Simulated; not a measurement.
# GaHF: single-point calculation

System: GaHF, multiplicity 4, SMILES [F][GaH].
Method: CCSD/STO-3G, UHF.

The geometry is that of the parent species in another charge or spin state. The geometry comes from this level: PBE0-D4/def2-TZVP.

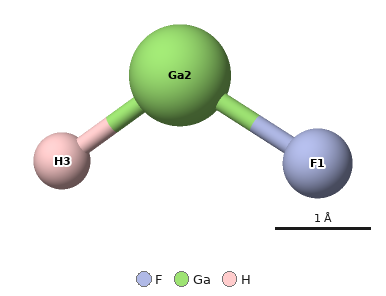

**Figure 1.** The input geometry (ball-and-stick view, seen at a tilt; atoms are numbered from 1 in the order of the input). Sticks mark near contacts. Bond lengths as drawn: F–Ga 1.77 Å and Ga–H 1.61 Å.

## Summary

| quantity | value |
| --- | --- |
| outcome | converged |
| total energy | −1999.601099 hartree |
| SCF energy | −1999.540419 hartree |
| MP2 energy | −1999.583571 hartree |
| CCSD energy | −1999.601099 hartree |
| correlation energy | −0.060679 hartree |
| basis functions | 24 |
| T1 diagnostic | 0.023 |
| ⟨S²⟩ | 3.758 |
| SCF solution under orbital rotations | stable |
| hardware | 1 thread of Arm Neoverse N1, 24 GiB of memory available, shared host |
| wall time | 4.8 s |
| peak memory | 0.083 GiB |

## Input file
```yaml
crystal:
  periodic: [false, false, false]
  atoms:
    - {symbol: F, position_ang: [-1.252000, 0.451400, -0.644800]}
    - {symbol: Ga, position_ang: [0.292400, 0.469800, 0.214100]}
    - {symbol: H, position_ang: [0.948600, -0.985900, 0.417400]}
basis:
  gaussian: {orbitals: STO-3G}
magnetization: {spin_polarized: true, initial_magnetization: 3}
correlation: {method: ccsd, frozen_orbitals: {F: 1, Ga: 9, H: 0}}
accuracy: high
scf: {omitted_lower_state_checks: [cluster_reference, increment]}
```

Command:
```bash
dft run job.yaml --threads 1 --pin off --max-ram 2610MiB --events-out events.jsonl --progress --plain --runs-dir runs
```

## The program's output
```
Functional definition: HF
  name "HF"
  exchange = exact_x
  correlation = 0
these checks for a lower state are left out or cut short: cluster_reference, increment
329 factors; integrals over basis functions are off by at most 3.1e-8 eV
mean field evaluation 1: about -54406.2840 eV, gradient 1.7e1 eV
mean field evaluation 2: about -54406.3517 eV, gradient 1.7e1 eV
mean field evaluation 4: about -54409.8448 eV, gradient 3.6e0 eV
mean field evaluation 8: about -54410.2046 eV, gradient 1.8e-1 eV
mean field evaluation 16: about -54410.2674 eV, gradient 3.4e-1 eV
mean field evaluation 32: about -54407.7373 eV, gradient 4.9e-5 eV
mean field evaluation 64: about -54410.2667 eV, gradient 3.1e-4 eV
mean field evaluation 96: about -54410.2704 eV, gradient 1.7e-1 eV
mean field evaluation 128: about -54410.2597 eV, gradient 1.1e-1 eV
mean field evaluation 160: about -54410.1912 eV, gradient 9.3e-3 eV
mean field evaluation 192: about -54410.2660 eV, gradient 3.9e-3 eV
mean field evaluation 224: about -54410.2666 eV, gradient 1.8e-2 eV
mean field -54410.26666717 eV, -1999.5404194150 hartree, gradient 3.1e-8 eV, S^2 3.758010; 17 other end points of the search recorded, 0 dependent functions left out
10 core orbitals not correlated: weight in the atoms' cores, before any rotation towards them, 0.999 or more for the frozen orbitals, at most 0.001 for the correlated occupied ones
reference -54410.26666717 eV, -1999.5404194150 hartree; 12, 9 occupied and 2, 5 virtual orbitals, 329 factors
second order -1.17422714 eV of doubles, -0.00000000 eV of singles
cycle   1  -1.38148934 eV  change   -2.1e-1 eV  update   8.8e-2
cycle   2  -1.56993955 eV  change   -1.9e-1 eV  update   3.4e-2
cycle   3  -1.64141247 eV  change   -7.1e-2 eV  update   2.3e-2
cycle   4  -1.64531902 eV  change   -3.9e-3 eV  update   8.6e-3
cycle   5  -1.64751480 eV  change   -2.2e-3 eV  update   4.8e-3
cycle   6  -1.65152063 eV  change   -4.0e-3 eV  update   2.5e-3
cycle   7  -1.65062866 eV  change    8.9e-4 eV  update   1.1e-3
cycle   8  -1.64973005 eV  change    9.0e-4 eV  update   5.8e-4
cycle   9  -1.65065255 eV  change   -9.2e-4 eV  update   3.4e-4
cycle  10  -1.65044514 eV  change    2.1e-4 eV  update   2.3e-4
cycle  11  -1.65049516 eV  change   -5.0e-5 eV  update   2.0e-4
cycle  12  -1.65048714 eV  change    8.0e-6 eV  update   1.8e-4
cycle  13  -1.65053634 eV  change   -4.9e-5 eV  update   1.7e-4
cycle  14  -1.65055885 eV  change   -2.3e-5 eV  update   1.7e-4
cycle  15  -1.65055511 eV  change    3.7e-6 eV  update   1.6e-4
cycle  16  -1.65058676 eV  change   -3.2e-5 eV  update   1.6e-4
cycle  17  -1.65066749 eV  change   -8.1e-5 eV  update   1.6e-4
cycle  18  -1.65079294 eV  change   -1.3e-4 eV  update   1.3e-4
cycle  19  -1.65091405 eV  change   -1.2e-4 eV  update   1.0e-4
cycle  20  -1.65100370 eV  change   -9.0e-5 eV  update   7.4e-5
cycle  21  -1.65101566 eV  change   -1.2e-5 eV  update   5.2e-5
cycle  22  -1.65101406 eV  change    1.6e-6 eV  update   4.3e-5
cycle  23  -1.65101448 eV  change   -4.2e-7 eV  update   3.9e-5
cycle  24  -1.65102641 eV  change   -1.2e-5 eV  update   3.7e-5
cycle  25  -1.65102948 eV  change   -3.1e-6 eV  update   3.6e-5
cycle  26  -1.65103534 eV  change   -5.9e-6 eV  update   3.5e-5
cycle  27  -1.65103873 eV  change   -3.4e-6 eV  update   3.5e-5
cycle  28  -1.65105049 eV  change   -1.2e-5 eV  update   3.5e-5
cycle  29  -1.65106543 eV  change   -1.5e-5 eV  update   3.4e-5
cycle  30  -1.65108458 eV  change   -1.9e-5 eV  update   3.3e-5
cycle  31  -1.65109458 eV  change   -1.0e-5 eV  update   3.2e-5
cycle  32  -1.65110549 eV  change   -1.1e-5 eV  update   3.1e-5
cycle  33  -1.65111031 eV  change   -4.8e-6 eV  update   3.1e-5
cycle  34  -1.65111477 eV  change   -4.5e-6 eV  update   3.0e-5
cycle  35  -1.65111953 eV  change   -4.8e-6 eV  update   3.0e-5
cycle  36  -1.65113585 eV  change   -1.6e-5 eV  update   2.8e-5
cycle  37  -1.65115496 eV  change   -1.9e-5 eV  update   2.5e-5
cycle  38  -1.65117732 eV  change   -2.2e-5 eV  update   2.0e-5
cycle  39  -1.65118529 eV  change   -8.0e-6 eV  update   1.4e-5
cycle  40  -1.65119000 eV  change   -4.7e-6 eV  update   1.1e-5
cycle  41  -1.65119340 eV  change   -3.4e-6 eV  update   8.6e-6
cycle  42  -1.65119484 eV  change   -1.4e-6 eV  update   7.1e-6
cycle  43  -1.65119252 eV  change    2.3e-6 eV  update   6.2e-6
cycle  44  -1.65118879 eV  change    3.7e-6 eV  update   5.9e-6
cycle  45  -1.65118587 eV  change    2.9e-6 eV  update   5.4e-6
cycle  46  -1.65118450 eV  change    1.4e-6 eV  update   4.6e-6
cycle  47  -1.65118125 eV  change    3.2e-6 eV  update   3.9e-6
cycle  48  -1.65117524 eV  change    6.0e-6 eV  update   3.0e-6
cycle  49  -1.65117400 eV  change    1.2e-6 eV  update   2.2e-6
cycle  50  -1.65117399 eV  change    1.1e-8 eV  update   1.9e-6
cycle  51  -1.65117397 eV  change    1.5e-8 eV  update   1.7e-6
cycle  52  -1.65117282 eV  change    1.1e-6 eV  update   1.6e-6
cycle  53  -1.65117099 eV  change    1.8e-6 eV  update   1.4e-6
cycle  54  -1.65116922 eV  change    1.8e-6 eV  update   1.2e-6
cycle  55  -1.65116913 eV  change    9.5e-8 eV  update   8.7e-7
cycle  56  -1.65116838 eV  change    7.5e-7 eV  update   6.1e-7
cycle  57  -1.65116784 eV  change    5.4e-7 eV  update   4.0e-7
cycle  58  -1.65116742 eV  change    4.2e-7 eV  update   2.4e-7
cycle  59  -1.65116747 eV  change   -5.3e-8 eV  update   1.9e-7
cycle  60  -1.65116757 eV  change   -9.4e-8 eV  update   1.4e-7
cycle  61  -1.65116758 eV  change   -1.7e-8 eV  update   1.1e-7
cycle  62  -1.65116755 eV  change    2.9e-8 eV  update   1.0e-7
cycle  63  -1.65116754 eV  change    1.8e-8 eV  update   8.5e-8
cycle  64  -1.65116755 eV  change   -1.7e-8 eV  update   7.1e-8
cycle  65  -1.65116758 eV  change   -3.0e-8 eV  update   6.1e-8
cycle  66  -1.65116760 eV  change   -2.1e-8 eV  update   4.9e-8
cycle  67  -1.65116760 eV  change    3.2e-9 eV  update   3.9e-8
cycle  68  -1.65116761 eV  change   -7.9e-9 eV  update   3.4e-8
cycle  69  -1.65116762 eV  change   -1.5e-8 eV  update   3.3e-8
cycle  70  -1.65116764 eV  change   -1.2e-8 eV  update   3.1e-8
cycle  71  -1.65116764 eV  change   -1.4e-9 eV  update   3.0e-8
cycle  72  -1.65116764 eV  change  -6.9e-10 eV  update   2.9e-8
cycle  73  -1.65116765 eV  change   -1.7e-8 eV  update   2.8e-8
cycle  74  -1.65116769 eV  change   -3.9e-8 eV  update   2.6e-8
cycle  75  -1.65116773 eV  change   -3.2e-8 eV  update   2.1e-8
cycle  76  -1.65116774 eV  change   -1.5e-8 eV  update   1.8e-8
cycle  77  -1.65116775 eV  change   -5.6e-9 eV  update   1.7e-8
cycle  78  -1.65116775 eV  change   -6.4e-9 eV  update   1.6e-8
cycle  79  -1.65116776 eV  change   -9.9e-9 eV  update   1.5e-8
cycle  80  -1.65116777 eV  change   -9.0e-9 eV  update   1.4e-8
cycle  81  -1.65116777 eV  change   -3.4e-9 eV  update   1.2e-8
cycle  82  -1.65116778 eV  change   -1.1e-9 eV  update   1.1e-8
cycle  83  -1.65116778 eV  change   -4.5e-9 eV  update   8.9e-9
cycle  84  -1.65116778 eV  change   -3.9e-9 eV  update   6.3e-9
cycle  85  -1.65116779 eV  change   -2.3e-9 eV  update   4.3e-9
cycle  86  -1.65116779 eV  change   7.7e-10 eV  update   3.6e-9
cycle  87  -1.65116779 eV  change   8.6e-11 eV  update   3.3e-9
cycle  88  -1.65116779 eV  change   1.1e-10 eV  update   3.1e-9
cycle  89  -1.65116779 eV  change  -1.2e-10 eV  update   2.8e-9
cycle  90  -1.65116779 eV  change   5.0e-10 eV  update   2.6e-9
cycle  91  -1.65116778 eV  change    1.3e-9 eV  update   2.4e-9
cycle  92  -1.65116778 eV  change    1.4e-9 eV  update   2.2e-9
cycle  93  -1.65116778 eV  change    1.1e-9 eV  update   2.0e-9
cycle  94  -1.65116778 eV  change   6.4e-10 eV  update   1.8e-9
cycle  95  -1.65116778 eV  change   1.6e-10 eV  update   1.8e-9
Total energy: -54411.91783495 eV, -1999.6010987118 hartree
Checks for a lower state left out: cluster_reference, increment
```
